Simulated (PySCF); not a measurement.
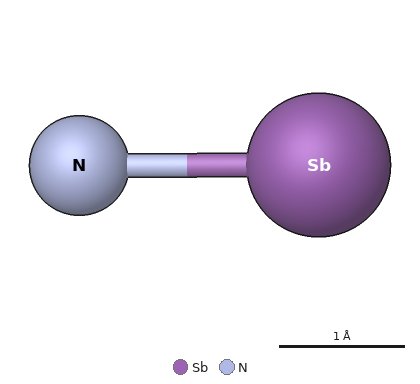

A diatomic species, drawn at its BP86/def2-SVPD (UKS) bond length. State: charge −1, doublet. Singly occupied orbitals: π↑. Program: PySCF 2.14.0; Sb def2-SVPD with ECP28, N def2-SVPD; scalar-relativistic core potentials.

Give the equilibrium distance, the harmonic wavenumber and the dissociation energy to ground-configuration atoms with BLYP/def2-SVPD (UKS); BP86/def2-SVPD (UKS); PBE0/def2-SVPD (UKS); r2SCAN/def2-SVPD (UKS).

The species is SbN⁻.

| level | r_e (Å) | ω_e (cm⁻¹) | D_e (eV) |
| --- | --- | --- | --- |
| BLYP/def2-SVPD (UKS) | 1.932 | 737 | 4.32 |
| BP86/def2-SVPD (UKS) | 1.922 | 755 | 4.29 |
| PBE0/def2-SVPD (UKS) | 1.907 | 708 | 3.34 |
| r2SCAN/def2-SVPD (UKS) | 1.917 | 708 | 3.42 |

The determinant isn't a pure spin state (⟨S²⟩ up to 0.92).
